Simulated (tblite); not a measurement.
# C$_{3}$H$_{4}$ClO: geometry relaxation

- system: C$_{3}$H$_{4}$ClO, multiplicity 2
- method: GFN2-xTB geometry optimisation, gas phase (tblite 0.8.0)

It belongs to a series of runs on one base structure; here: H removed from sp2 C.

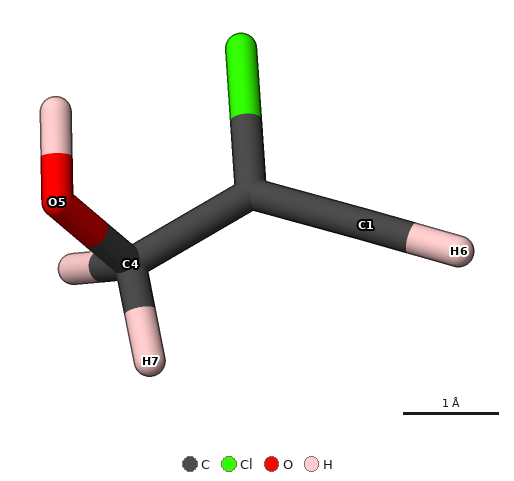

**Figure 1.** The structure as given in the input (stick view, seen at a tilt; atoms are numbered from 1 in the order of the input). Bond lengths as drawn: C–C 1.31 to 1.49 Å, C–Cl 1.72 Å, C–H 1.06 to 1.10 Å, C–O 1.44 Å and H–O 0.97 Å.

Key numbers

- outcome: converged
- total energy: −461.0966 eV
- hardware: 1 CPU thread, shared host
- peak memory: 0.18 GiB

Input
```
{"job": {"kind": "relax", "xc": "GFN2-xTB", "basis": "xTB"}, "charge": 0, "multiplicity": 2}
C      1.415800    -1.069600    -0.022400
C      0.658400    -0.003400    -0.136600
Cl     1.494400     1.489000     0.071600
C     -0.815200     0.053200    -0.343600
O     -1.478300     0.426200     0.874000
H      2.014100    -1.934200     0.070200
H     -1.206600    -0.926900    -0.642700
H     -1.068900     0.770800    -1.113300
H     -1.000000     1.200900     1.217700
```

The first line tells a small driver script what to run in tblite; the rest is the geometry in Å.

Command:
```bash
OMP_NUM_THREADS=1 python <driver script> task.json out
```

Log
```
step      E/eV     max force
  0    -460.78009    3.500
  1    -460.87280    3.669
  2    -460.95313    0.689
  3    -460.97372    0.501
  4    -461.00445    0.285
  5    -461.01061    0.318
  6    -461.01892    0.382
  7    -461.02774    0.368
  8    -461.03609    0.227
  9    -461.04015    0.297
 10    -461.04321    0.263
 11    -461.04916    0.204
 12    -461.05484    0.221
 13    -461.06026    0.238
 14    -461.06521    0.255
 15    -461.07061    0.230
 16    -461.07585    0.196
 17    -461.07951    0.169
 18    -461.08122    0.125
 19    -461.08229    0.128
 20    -461.08303    0.094
 21    -461.08392    0.076
 22    -461.08436    0.063
 23    -461.08489    0.072
 24    -461.08520    0.067
 25    -461.08549    0.045
 26    -461.08574    0.043
 27    -461.08604    0.060
 28    -461.08641    0.086
 29    -461.08684    0.080
 30    -461.08723    0.054
 31    -461.08756    0.046
 32    -461.08787    0.071
 33    -461.08827    0.092
 34    -461.08890    0.096
 35    -461.08985    0.077
 36    -461.09094    0.090
 37    -461.09187    0.093
 38    -461.09272    0.111
 39    -461.09358    0.100
 40    -461.09428    0.056
 41    -461.09470    0.048
 42    -461.09493    0.047
 43    -461.09509    0.039
 44    -461.09526    0.033
 45    -461.09541    0.032
 46    -461.09552    0.031
 47    -461.09562    0.030
 48    -461.09575    0.034
 49    -461.09590    0.036
 50    -461.09603    0.032
 51    -461.09613    0.035
 52    -461.09622    0.027
 53    -461.09636    0.030
 54    -461.09651    0.028
 55    -461.09658    0.016
 56    -461.09660    0.014
 57    -461.09662    0.010
```

Trajectory as extended XYZ (Å, eV, eV/Å), 12 of the 58 frames kept, from step=0 to step=57
```
9
Properties=species:S:1:pos:R:3:forces:R:3 step=0 energy=-460.78009
C     1.4158   -1.0696   -0.0224   -1.3900   1.0080  -0.2380
C     0.6584   -0.0034   -0.1366    1.6910  -3.0610   0.1410
Cl    1.4944    1.4890    0.0716    0.1970   1.4840   0.1000
C    -0.8152    0.0532   -0.3436   -0.8480   0.0980   0.8610
O    -1.4783    0.4262    0.8740    0.5840  -0.0380  -0.5970
H     2.0141   -1.9342    0.0702   -0.0920   0.2350  -0.0370
H    -1.2066   -0.9269   -0.6427    0.1080   0.1190   0.2180
H    -1.0689    0.7708   -1.1133    0.0050   0.3730  -0.3910
H    -1.0000    1.2009    1.2177   -0.2550  -0.2180  -0.0570
9
Properties=species:S:1:pos:R:3:forces:R:3 step=5 energy=-461.01061
C     1.3696   -1.1275   -0.0341   -0.1380  -0.1610  -0.0420
C     0.6706   -0.0845   -0.1408    0.1610   0.1040   0.0190
Cl    1.4851    1.6007    0.0764   -0.2460  -0.2000  -0.0300
C    -0.8222    0.0650   -0.3302    0.0130  -0.0410   0.0520
O    -1.4570    0.4154    0.8630    0.0650   0.0380  -0.0190
H     2.0369   -1.9347    0.0697    0.1130   0.1530  -0.0040
H    -1.2110   -0.9154   -0.6164   -0.0920   0.0250  -0.0100
H    -1.0441    0.7882   -1.1278    0.1560   0.0320   0.0240
H    -1.0143    1.1988    1.2150   -0.0310   0.0490   0.0090
9
Properties=species:S:1:pos:R:3:forces:R:3 step=10 energy=-461.04321
C     1.3226   -1.1783   -0.0493    0.0240  -0.0420  -0.0100
C     0.6876   -0.0882   -0.1366   -0.2090  -0.1590   0.0090
Cl    1.4226    1.5740    0.0712    0.1170   0.0170   0.0380
C    -0.8100    0.0615   -0.3245   -0.0810   0.0230  -0.0030
O    -1.4428    0.4214    0.8645   -0.0390   0.0240   0.0340
H     2.0828   -1.8958    0.0683    0.1550   0.0730  -0.0030
H    -1.2336   -0.9029   -0.6132    0.0030   0.0130  -0.0250
H    -0.9936    0.7969   -1.1204    0.0030   0.0140  -0.0010
H    -1.0219    1.2175    1.2148    0.0270   0.0370  -0.0390
9
Properties=species:S:1:pos:R:3:forces:R:3 step=16 energy=-461.07585
C     1.3118   -1.2365   -0.0630   -0.0630   0.1090   0.0110
C     0.6362   -0.1680   -0.1212    0.0310   0.0450  -0.0380
Cl    1.4428    1.5026    0.0956    0.0120  -0.1230   0.0480
C    -0.8460    0.0585   -0.3163    0.1790  -0.0470  -0.0160
O    -1.4649    0.4568    0.8731    0.0510   0.0020  -0.1540
H     2.2071   -1.7844    0.0607    0.0040   0.0450  -0.0130
H    -1.2919   -0.8894   -0.6323   -0.1160   0.1190   0.1040
H    -0.9700    0.8141   -1.1095   -0.0590  -0.0990   0.0560
H    -1.0117    1.2523    1.1878   -0.0400  -0.0500   0.0020
9
Properties=species:S:1:pos:R:3:forces:R:3 step=21 energy=-461.08392
C     1.3105   -1.2443   -0.0643   -0.0160  -0.0100  -0.0180
C     0.6321   -0.1770   -0.1245    0.0310   0.0380  -0.0140
Cl    1.4575    1.4696    0.1130    0.0170  -0.0100   0.0430
C    -0.8425    0.0557   -0.3187   -0.0290   0.0020  -0.0040
O    -1.4676    0.4647    0.8613   -0.0040   0.0130   0.0330
H     2.2327   -1.7470    0.0565    0.0060   0.0050  -0.0010
H    -1.3218   -0.8761   -0.6207   -0.0140  -0.0580   0.0170
H    -0.9743    0.8057   -1.1101    0.0050   0.0030  -0.0760
H    -1.0131    1.2547    1.1824    0.0030   0.0160   0.0220
9
Properties=species:S:1:pos:R:3:forces:R:3 step=26 energy=-461.08574
C     1.3065   -1.2445   -0.0710    0.0040  -0.0170  -0.0230
C     0.6316   -0.1733   -0.1297   -0.0140  -0.0230   0.0170
Cl    1.4680    1.4576    0.1326   -0.0150   0.0180   0.0250
C    -0.8459    0.0561   -0.3221    0.0200  -0.0010   0.0070
O    -1.4663    0.4706    0.8601   -0.0110   0.0260  -0.0270
H     2.2368   -1.7335    0.0540   -0.0170   0.0070  -0.0110
H    -1.3277   -0.8819   -0.6087    0.0370   0.0120   0.0070
H    -0.9771    0.7960   -1.1269   -0.0240  -0.0260   0.0250
H    -1.0124    1.2589    1.1866    0.0200   0.0050  -0.0200
9
Properties=species:S:1:pos:R:3:forces:R:3 step=31 energy=-461.08756
C     1.3006   -1.2485   -0.0912    0.0140   0.0360   0.0210
C     0.6295   -0.1730   -0.1251    0.0070   0.0110   0.0110
Cl    1.4679    1.4516    0.1681   -0.0290  -0.0130   0.0190
C    -0.8453    0.0548   -0.3208   -0.0220  -0.0030   0.0020
O    -1.4711    0.4917    0.8503    0.0010  -0.0070   0.0110
H     2.2362   -1.7229    0.0446    0.0150  -0.0290  -0.0320
H    -1.3157   -0.8919   -0.5936   -0.0310  -0.0140   0.0230
H    -0.9891    0.7761   -1.1384    0.0320   0.0160  -0.0160
H    -0.9994    1.2682    1.1810    0.0120   0.0020  -0.0390
9
Properties=species:S:1:pos:R:3:forces:R:3 step=36 energy=-461.09094
C     1.3045   -1.2448   -0.1130    0.0210   0.0170   0.0000
C     0.6242   -0.1735   -0.1084   -0.0170  -0.0640  -0.0250
Cl    1.4404    1.4392    0.2508    0.0050   0.0610   0.0250
C    -0.8519    0.0476   -0.3176    0.0260  -0.0370  -0.0010
O    -1.4769    0.5284    0.8347    0.0450   0.0320  -0.0250
H     2.2455   -1.7164   -0.0006   -0.0110  -0.0140  -0.0160
H    -1.3202   -0.9112   -0.5494   -0.0340   0.0270  -0.0530
H    -0.9844    0.7454   -1.1618    0.0040  -0.0810   0.0390
H    -0.9675    1.2912    1.1401   -0.0390   0.0590   0.0560
9
Properties=species:S:1:pos:R:3:forces:R:3 step=41 energy=-461.09470
C     1.3176   -1.2426   -0.1334    0.0100   0.0140  -0.0270
C     0.6179   -0.1883   -0.0972    0.0230   0.0080   0.0260
Cl    1.4114    1.4396    0.3328   -0.0090  -0.0330  -0.0130
C    -0.8540    0.0348   -0.3106   -0.0070   0.0240   0.0110
O    -1.4743    0.5699    0.8188   -0.0220  -0.0050   0.0170
H     2.2590   -1.7149   -0.0482    0.0320  -0.0360   0.0030
H    -1.3394   -0.9213   -0.5205    0.0070   0.0160   0.0210
H    -0.9748    0.6998   -1.1795   -0.0050   0.0080  -0.0310
H    -0.9498    1.3290    1.1126   -0.0310   0.0040  -0.0080
9
Properties=species:S:1:pos:R:3:forces:R:3 step=47 energy=-461.09562
C     1.3264   -1.2389   -0.1469    0.0090  -0.0170   0.0050
C     0.6202   -0.1896   -0.0901    0.0070   0.0160  -0.0100
Cl    1.4059    1.4361    0.3534    0.0110  -0.0080  -0.0010
C    -0.8529    0.0356   -0.3075    0.0020  -0.0100   0.0100
O    -1.4780    0.5797    0.8143   -0.0110   0.0030   0.0050
H     2.2628   -1.7244   -0.0611   -0.0230   0.0150  -0.0130
H    -1.3391   -0.9218   -0.5049    0.0020  -0.0240  -0.0010
H    -0.9746    0.6873   -1.1877    0.0200   0.0100   0.0150
H    -0.9571    1.3420    1.1054   -0.0170   0.0140  -0.0090
9
Properties=species:S:1:pos:R:3:forces:R:3 step=52 energy=-461.09622
C     1.3283   -1.2409   -0.1555   -0.0240   0.0000   0.0130
C     0.6224   -0.1914   -0.0858   -0.0070  -0.0060   0.0180
Cl    1.4086    1.4276    0.3632    0.0170   0.0140   0.0060
C    -0.8518    0.0331   -0.3018    0.0060   0.0050  -0.0010
O    -1.4838    0.5848    0.8127    0.0120  -0.0140   0.0060
H     2.2659   -1.7231   -0.0743    0.0070  -0.0010  -0.0150
H    -1.3374   -0.9264   -0.4953    0.0110   0.0200  -0.0110
H    -0.9646    0.6846   -1.1835   -0.0150  -0.0210  -0.0030
H    -0.9739    1.3577    1.0953   -0.0060   0.0030  -0.0120
9
Properties=species:S:1:pos:R:3:forces:R:3 step=57 energy=-461.09662
C     1.3274   -1.2407   -0.1599    0.0040  -0.0050   0.0060
C     0.6240   -0.1905   -0.0781    0.0010   0.0040   0.0000
Cl    1.4134    1.4250    0.3807   -0.0050  -0.0060   0.0000
C    -0.8500    0.0318   -0.2971    0.0000   0.0000  -0.0030
O    -1.4858    0.5892    0.8114    0.0030   0.0000   0.0020
H     2.2653   -1.7245   -0.0923    0.0010  -0.0010  -0.0020
H    -1.3327   -0.9292   -0.4866    0.0010  -0.0050   0.0000
H    -0.9636    0.6734   -1.1855   -0.0060   0.0070  -0.0030
H    -0.9845    1.3715    1.0822   -0.0010   0.0050   0.0010
```

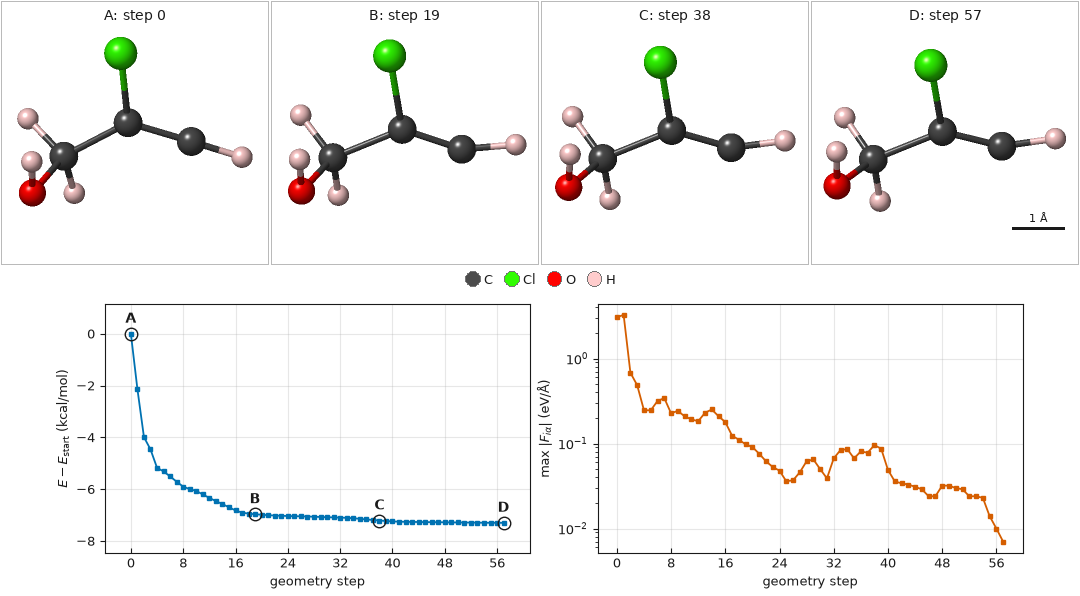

**Figure 2.** Frames of the relaxation (ball-and-stick view, seen at a tilt) above the curves, on which the letters mark them (steps are counted from 0).

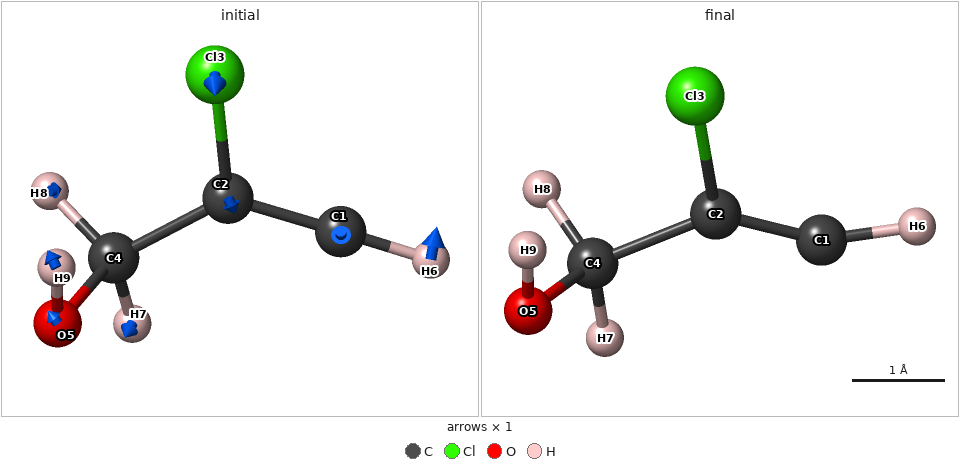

**Figure 3.** Before (left) and after (right) the relaxation, at one scale (ball-and-stick view, seen at a tilt). The blue arrows give the displacements, at true length. The atom that moves furthest after the best rigid fit is H6 (0.37 Å). By element the largest moves are H 0.37 Å, Cl 0.32 Å, C 0.24 Å, O 0.17 Å. Among the contacts that change: C2–Cl3 1.723 → 1.856 Å, C1–C2 1.313 → 1.267 Å, C4–O5 1.436 → 1.394 Å, C4–H8 1.082 → 1.102 Å. Among the angles that change: C2–C1–H6 179.3° → 150.2°, Cl3–C2–C4 117.6° → 108.9°, C1–C2–Cl3 114.4° → 120.1°. The energy falls by 7.30 kcal/mol in 57 geometry steps. Largest force component: 3.1 eV/Å at the start, 0.007 eV/Å at the end. (Atoms are counted from 1 in the order of the input.)

The GFN2-xTB geometry optimisation behind this (9 atoms in its input) needed 0.23 s of wall time on one thread of Arm Neoverse V1. The machine was shared with other jobs.
